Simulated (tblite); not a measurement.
B$_{3}$H$_{9}$: geometry relaxation

- system: B$_{3}$H$_{9}$
- method: GFN1-xTB, U-SCC (tblite 0.8.0)

The geometry comes from this level: GFN2-xTB.

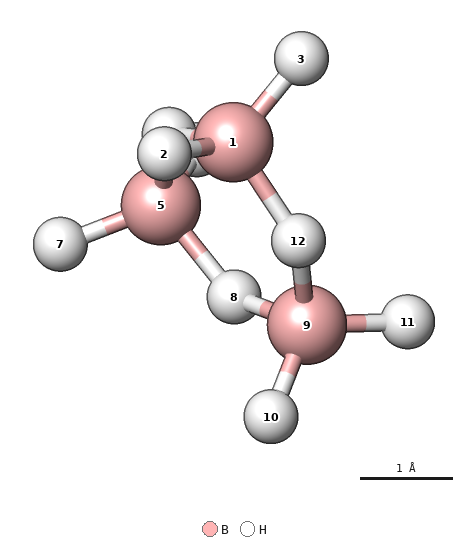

Fig. 1: The structure as given in the input (ball-and-stick view, seen at a tilt; atoms are numbered from 1 in the order of the input). Bond lengths as drawn: B–H 1.17 to 1.29 Å.

The input (xtb_job.py):
```python
import json
import numpy as np
from ase.io import read
from tblite.ase import TBLite
from ase.units import kcal, mol as mol_
from ase.units import Debye
from ase.optimize import BFGS

mol = read("input.xyz")
start = mol.get_positions()

mol.calc = TBLite(method="GFN1-xTB", charge=0, spin_polarization=1.0, verbosity=0)
opt = BFGS(mol, trajectory="opt.traj", logfile="-")
done = opt.run(fmax=0.01, steps=500)
print("converged:", done, "after", opt.nsteps, "steps")
print(f"Energy: {mol.get_potential_energy() / (kcal / mol_):.6f} kcal/mol")
print(f"Dipole: {np.linalg.norm(mol.get_dipole_moment()) / Debye:.4f} D")
print("Charges:", np.round(mol.get_charges(), 4))
print("Final positions (angstrom):")
for a in mol:
    print(f"{a.symbol:<2} {a.x:12.6f} {a.y:12.6f} {a.z:12.6f}")
print(f"largest displacement {np.linalg.norm(mol.positions - start, axis=1).max():.4f} angstrom")
json.dump(dict(energy=mol.get_potential_energy(), forces=mol.get_forces().tolist(), dipole=mol.get_dipole_moment().tolist(), charges=mol.get_charges().tolist(),
               symbols=mol.get_chemical_symbols(), start=start.tolist(), final=mol.positions.tolist(), success=bool(done)), open("results.json", "w"))
```

File input.xyz:
```
12

B      0.061070     0.916400    -0.999120
H      0.963740     1.664840    -1.064920
H     -0.784320     0.979390    -1.812500
H     -0.498010     1.087250     0.148940
B     -0.614700     0.310680     1.169190
H     -1.760820     0.103100     1.323300
H     -0.006600     0.795590     2.049840
H     -0.054160    -0.815520     0.888540
B      0.553100    -1.227570    -0.170720
H      1.673690    -1.424520     0.121490
H     -0.077930    -2.113490    -0.614210
H      0.544940    -0.276140    -1.039820
```

Machine: 1 thread of Intel Xeon @ 2.50GHz (Skylake/Cascade Lake), 160 GiB of memory available, shared host.

Command:
```bash
python xtb_job.py
```

Output:
```
Step     Time          Energy          fmax
BFGS:    0 17:30:58     -241.835108        0.236037
BFGS:    1 17:30:58     -241.840872        0.199948
BFGS:    2 17:30:58     -241.856128        0.070389
BFGS:    3 17:30:58     -241.856562        0.061858
BFGS:    4 17:30:58     -241.859033        0.111377
BFGS:    5 17:30:58     -241.859749        0.097509
BFGS:    6 17:30:58     -241.860293        0.039793
BFGS:    7 17:30:58     -241.860437        0.038759
BFGS:    8 17:30:58     -241.860567        0.033748
BFGS:    9 17:30:58     -241.860705        0.028758
BFGS:   10 17:30:58     -241.860817        0.022028
BFGS:   11 17:30:58     -241.860854        0.008926
converged: True after 11 steps
Energy: -5577.443829 kcal/mol
Dipole: 0.0102 D
Charges: [ 0.1423 -0.0725 -0.0723  0.0023  0.1424 -0.0723 -0.0724  0.0024  0.1423
 -0.0724 -0.0724  0.0024]
Final positions (angstrom):
B      0.060634     0.916907    -0.999125
H      0.982888     1.651892    -1.034388
H     -0.806662     0.950347    -1.798471
H     -0.504815     1.102499     0.150609
B     -0.614258     0.310537     1.169989
H     -1.766867     0.087608     1.287157
H      0.027692     0.795420     2.032892
H     -0.054623    -0.824837     0.899333
B      0.553423    -1.227597    -0.170634
H      1.681535    -1.389089     0.134815
H     -0.111134    -2.093289    -0.618928
H      0.552188    -0.280389    -1.053241
largest displacement 0.0398 angstrom
```

Trajectory as extended XYZ (Å, eV, eV/Å), 12 frames, from step=0 to step=11:
```
12
Properties=species:S:1:pos:R:3:forces:R:3 step=0 energy=-241.83511
B     0.0611    0.9164   -0.9991   -0.0014   0.1019  -0.1094
H     0.9637    1.6648   -1.0649    0.1908   0.0246   0.1367
H    -0.7843    0.9794   -1.8125   -0.1930  -0.1272  -0.0222
H    -0.4980    1.0873    0.1489   -0.0526   0.1123   0.0078
B    -0.6147    0.3107    1.1692   -0.0620   0.0305   0.1404
H    -1.7608    0.1031    1.3233   -0.1513  -0.0932  -0.1506
H    -0.0066    0.7956    2.0498    0.2230   0.0520   0.0108
H    -0.0542   -0.8155    0.8885   -0.0060  -0.0746   0.0845
B     0.5531   -1.2276   -0.1707    0.0621  -0.1306  -0.0156
H     1.6737   -1.4245    0.1215    0.1587   0.1442   0.0917
H    -0.0779   -2.1135   -0.6142   -0.2238  -0.0047  -0.0722
H     0.5449   -0.2761   -1.0398    0.0554  -0.0352  -0.1019
12
Properties=species:S:1:pos:R:3:forces:R:3 step=1 energy=-241.84087
B     0.0611    0.9179   -1.0007    0.0032   0.0866  -0.0905
H     0.9665    1.6652   -1.0630    0.1565   0.0099   0.1232
H    -0.7871    0.9776   -1.8128   -0.1632  -0.1149  -0.0106
H    -0.4988    1.0889    0.1490   -0.0436   0.0910   0.0080
B    -0.6156    0.3111    1.1712   -0.0535   0.0256   0.1137
H    -1.7630    0.1018    1.3212   -0.1206  -0.0809  -0.1369
H    -0.0034    0.7963    2.0500    0.1937   0.0415   0.0009
H    -0.0542   -0.8166    0.8898   -0.0048  -0.0606   0.0688
B     0.5540   -1.2294   -0.1709    0.0514  -0.1113  -0.0143
H     1.6760   -1.4225    0.1228    0.1273   0.1318   0.0787
H    -0.0811   -2.1136   -0.6152   -0.1912   0.0091  -0.0578
H     0.5457   -0.2766   -1.0413    0.0447  -0.0277  -0.0833
12
Properties=species:S:1:pos:R:3:forces:R:3 step=2 energy=-241.85613
B     0.0614    0.9261   -1.0093    0.0050  -0.0135   0.0149
H     0.9813    1.6662   -1.0513   -0.0140  -0.0519   0.0445
H    -0.8025    0.9667   -1.8138    0.0029  -0.0428   0.0510
H    -0.5029    1.0975    0.1498    0.0057  -0.0189   0.0040
B    -0.6207    0.3135    1.1820    0.0082  -0.0006  -0.0275
H    -1.7744    0.0941    1.3082    0.0359  -0.0139  -0.0556
H     0.0149    0.8003    2.0501    0.0267  -0.0178  -0.0533
H    -0.0547   -0.8223    0.8963    0.0021   0.0129  -0.0149
B     0.5589   -1.2400   -0.1723   -0.0073   0.0141  -0.0007
H     1.6880   -1.4100    0.1303   -0.0359   0.0568   0.0079
H    -0.0993   -2.1127   -0.6207   -0.0187   0.0664   0.0139
H     0.5500   -0.2793   -1.0492   -0.0106   0.0092   0.0159
12
Properties=species:S:1:pos:R:3:forces:R:3 step=3 energy=-241.85656
B     0.0614    0.9262   -1.0094    0.0004  -0.0234   0.0237
H     0.9817    1.6654   -1.0502   -0.0116  -0.0453   0.0393
H    -0.8031    0.9657   -1.8131    0.0044  -0.0379   0.0468
H    -0.5030    1.0975    0.1499    0.0069  -0.0190   0.0018
B    -0.6207    0.3136    1.1820    0.0153  -0.0035  -0.0340
H    -1.7743    0.0936    1.3069    0.0332  -0.0120  -0.0495
H     0.0160    0.8002    2.0493    0.0214  -0.0175  -0.0500
H    -0.0547   -0.8224    0.8963    0.0022   0.0137  -0.0161
B     0.5589   -1.2402   -0.1724   -0.0122   0.0281   0.0023
H     1.6880   -1.4087    0.1306   -0.0325   0.0502   0.0067
H    -0.1002   -2.1117   -0.6207   -0.0169   0.0583   0.0119
H     0.5500   -0.2792   -1.0493   -0.0106   0.0084   0.0170
12
Properties=species:S:1:pos:R:3:forces:R:3 step=4 energy=-241.85903
B     0.0617    0.9248   -1.0081   -0.0229  -0.0718   0.0710
H     0.9831    1.6586   -1.0415    0.0177   0.0089   0.0060
H    -0.8059    0.9574   -1.8061   -0.0051  -0.0053   0.0035
H    -0.5029    1.0966    0.1504    0.0063   0.0020  -0.0129
B    -0.6198    0.3138    1.1795    0.0488  -0.0237  -0.0601
H    -1.7718    0.0900    1.2963   -0.0012  -0.0033  -0.0086
H     0.0235    0.7984    2.0417   -0.0004  -0.0060  -0.0129
H    -0.0545   -0.8216    0.8954    0.0013   0.0054  -0.0073
B     0.5584   -1.2388   -0.1724   -0.0400   0.1021   0.0198
H     1.6856   -1.3981    0.1333    0.0111   0.0051   0.0044
H    -0.1068   -2.1025   -0.6201   -0.0158  -0.0083  -0.0086
H     0.5493   -0.2785   -1.0485    0.0001  -0.0050   0.0057
12
Properties=species:S:1:pos:R:3:forces:R:3 step=5 energy=-241.85975
B     0.0615    0.9229   -1.0061   -0.0184  -0.0591   0.0634
H     0.9833    1.6558   -1.0383    0.0190   0.0172  -0.0017
H    -0.8064    0.9543   -1.8031   -0.0095   0.0021  -0.0083
H    -0.5026    1.0959    0.1504   -0.0002   0.0190  -0.0129
B    -0.6185    0.3133    1.1771    0.0403  -0.0253  -0.0489
H    -1.7702    0.0888    1.2924   -0.0081  -0.0009   0.0013
H     0.0258    0.7974    2.0383   -0.0024  -0.0007  -0.0001
H    -0.0543   -0.8210    0.8946   -0.0004  -0.0051   0.0066
B     0.5573   -1.2363   -0.1721   -0.0365   0.0886   0.0180
H     1.6842   -1.3942    0.1342    0.0193  -0.0047   0.0031
H    -0.1090   -2.0987   -0.6197   -0.0121  -0.0193  -0.0110
H     0.5489   -0.2782   -1.0477    0.0092  -0.0117  -0.0093
12
Properties=species:S:1:pos:R:3:forces:R:3 step=6 energy=-241.86029
B     0.0611    0.9199   -1.0030   -0.0047  -0.0198   0.0284
H     0.9834    1.6535   -1.0357    0.0056   0.0091  -0.0043
H    -0.8068    0.9518   -1.8005   -0.0056   0.0039  -0.0075
H    -0.5023    1.0955    0.1502   -0.0106   0.0363  -0.0049
B    -0.6165    0.3124    1.1739    0.0147  -0.0168  -0.0196
H    -1.7686    0.0879    1.2891   -0.0033   0.0014   0.0046
H     0.0274    0.7964    2.0352   -0.0032   0.0013   0.0042
H    -0.0542   -0.8204    0.8940   -0.0027  -0.0190   0.0252
B     0.5556   -1.2323   -0.1715   -0.0170   0.0351   0.0078
H     1.6830   -1.3909    0.1349    0.0090  -0.0059  -0.0008
H    -0.1108   -2.0956   -0.6194   -0.0010  -0.0101  -0.0047
H     0.5486   -0.2781   -1.0472    0.0187  -0.0157  -0.0285
12
Properties=species:S:1:pos:R:3:forces:R:3 step=7 energy=-241.86044
B     0.0609    0.9190   -1.0018    0.0008  -0.0016   0.0075
H     0.9835    1.6533   -1.0354   -0.0043  -0.0007  -0.0025
H    -0.8069    0.9515   -1.8002    0.0014   0.0017   0.0005
H    -0.5024    1.0960    0.1500   -0.0134   0.0360   0.0017
B    -0.6159    0.3119    1.1728    0.0029  -0.0080  -0.0060
H    -1.7683    0.0878    1.2887    0.0038   0.0020   0.0021
H     0.0275    0.7962    2.0348   -0.0041  -0.0008  -0.0004
H    -0.0542   -0.8206    0.8943   -0.0029  -0.0220   0.0284
B     0.5549   -1.2308   -0.1712   -0.0046   0.0064   0.0018
H     1.6829   -1.3906    0.1349   -0.0037  -0.0019  -0.0030
H    -0.1110   -2.0953   -0.6194    0.0052   0.0020   0.0014
H     0.5489   -0.2784   -1.0475    0.0188  -0.0129  -0.0313
12
Properties=species:S:1:pos:R:3:forces:R:3 step=8 energy=-241.86057
B     0.0607    0.9182   -1.0008    0.0041   0.0103  -0.0100
H     0.9835    1.6532   -1.0354   -0.0122  -0.0095  -0.0003
H    -0.8069    0.9515   -1.8001    0.0087  -0.0009   0.0090
H    -0.5028    1.0974    0.1499   -0.0134   0.0287   0.0082
B    -0.6153    0.3114    1.1720   -0.0055   0.0022   0.0036
H    -1.7681    0.0878    1.2886    0.0101   0.0020  -0.0011
H     0.0274    0.7961    2.0346   -0.0051  -0.0035  -0.0060
H    -0.0543   -0.8214    0.8952   -0.0020  -0.0217   0.0258
B     0.5544   -1.2295   -0.1709    0.0059  -0.0155  -0.0033
H     1.6829   -1.3905    0.1349   -0.0152   0.0023  -0.0043
H    -0.1110   -2.0952   -0.6194    0.0095   0.0126   0.0067
H     0.5495   -0.2789   -1.0486    0.0151  -0.0071  -0.0282
12
Properties=species:S:1:pos:R:3:forces:R:3 step=9 energy=-241.86070
B     0.0606    0.9175   -0.9998    0.0053   0.0138  -0.0196
H     0.9833    1.6530   -1.0352   -0.0148  -0.0134   0.0010
H    -0.8069    0.9512   -1.7997    0.0124  -0.0027   0.0135
H    -0.5035    1.0994    0.1500   -0.0103   0.0160   0.0124
B    -0.6148    0.3108    1.1711   -0.0095   0.0109   0.0078
H    -1.7678    0.0878    1.2883    0.0121   0.0016  -0.0031
H     0.0274    0.7959    2.0341   -0.0050  -0.0049  -0.0090
H    -0.0545   -0.8226    0.8968   -0.0003  -0.0177   0.0176
B     0.5538   -1.2284   -0.1707    0.0117  -0.0255  -0.0063
H     1.6826   -1.3902    0.1348   -0.0199   0.0046  -0.0040
H    -0.1110   -2.0948   -0.6193    0.0100   0.0168   0.0091
H     0.5506   -0.2796   -1.0503    0.0084   0.0004  -0.0194
12
Properties=species:S:1:pos:R:3:forces:R:3 step=10 energy=-241.86082
B     0.0606    0.9170   -0.9992    0.0040   0.0077  -0.0163
H     0.9831    1.6524   -1.0347   -0.0100  -0.0097   0.0007
H    -0.8068    0.9507   -1.7990    0.0095  -0.0025   0.0105
H    -0.5044    1.1017    0.1503   -0.0045   0.0019   0.0114
B    -0.6143    0.3105    1.1703   -0.0077   0.0135   0.0051
H    -1.7672    0.0877    1.2876    0.0077   0.0006  -0.0030
H     0.0276    0.7956    2.0334   -0.0032  -0.0037  -0.0067
H    -0.0546   -0.8241    0.8986    0.0015  -0.0101   0.0060
B     0.5534   -1.2276   -0.1706    0.0097  -0.0190  -0.0055
H     1.6820   -1.3896    0.1348   -0.0136   0.0036  -0.0018
H    -0.1110   -2.0939   -0.6191    0.0056   0.0112   0.0066
H     0.5518   -0.2803   -1.0524    0.0009   0.0064  -0.0071
12
Properties=species:S:1:pos:R:3:forces:R:3 step=11 energy=-241.86085
B     0.0606    0.9169   -0.9991    0.0019   0.0001  -0.0058
H     0.9829    1.6519   -1.0344   -0.0031  -0.0031  -0.0004
H    -0.8067    0.9504   -1.7985    0.0033  -0.0011   0.0039
H    -0.5048    1.1025    0.1506   -0.0005  -0.0026   0.0062
B    -0.6143    0.3105    1.1700   -0.0030   0.0084   0.0001
H    -1.7669    0.0876    1.2872    0.0018   0.0000  -0.0014
H     0.0277    0.7954    2.0329   -0.0011  -0.0012  -0.0019
H    -0.0546   -0.8248    0.8993    0.0017  -0.0045   0.0002
B     0.5534   -1.2276   -0.1706    0.0034  -0.0056  -0.0024
H     1.6815   -1.3891    0.1348   -0.0036   0.0009   0.0001
H    -0.1111   -2.0933   -0.6189    0.0008   0.0027   0.0022
H     0.5522   -0.2804   -1.0532   -0.0016   0.0061  -0.0009
```

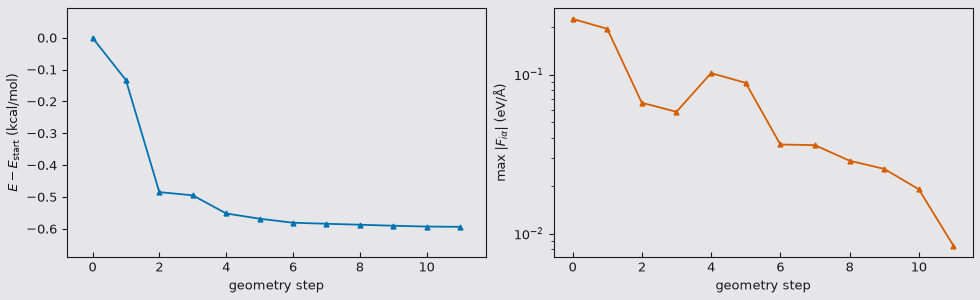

Fig. 2: Progress of the relaxation, step by step (steps are counted from 0).

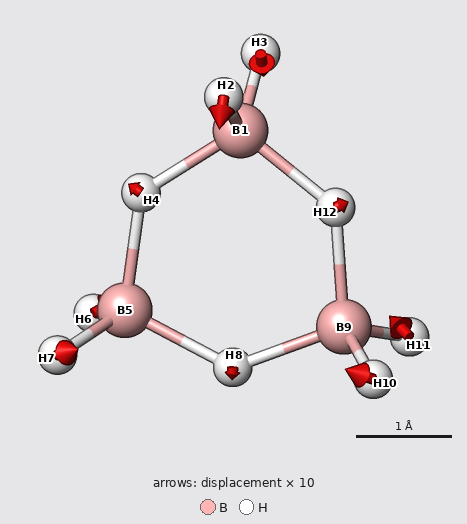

Fig. 3: The starting structure with the displacements as red arrows, magnified 10 times (ball-and-stick view, seen at a tilt). The two geometries are laid on each other by the best rigid fit. The largest move after the best rigid fit is that of H6, 0.040 Å. By element the largest moves are H 0.040 Å, B 0.001 Å. Distances before and after: B1–H12 1.288 → 1.295 Å, B1–H4 1.288 → 1.295 Å, B1–H2 1.174 → 1.180 Å. Among the angles that change: H2–B1–H3 118.7° → 122.5°. The energy falls by 0.59 kcal/mol in 11 geometry steps. Largest force component: 0.22 eV/Å at the start, 0.0084 eV/Å at the end. (Atoms are counted from 1 in the order of the input.)

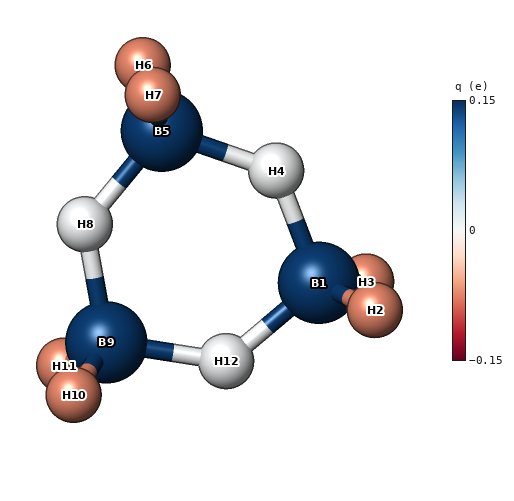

Fig. 4: Mulliken charges, as the colour of each atom (ball-and-stick view, seen at a tilt; atoms are numbered from 1 in the order of the input). By element: B +0.14 and H −0.07 to 0.00 e.

Summary:

```tsv
quantity	value
outcome	converged
total energy	−8.888222 hartree
largest force	0.009 eV/Å
dipole moment	0.01 D
wall time	1.1 s
peak memory	0.11 GiB
```
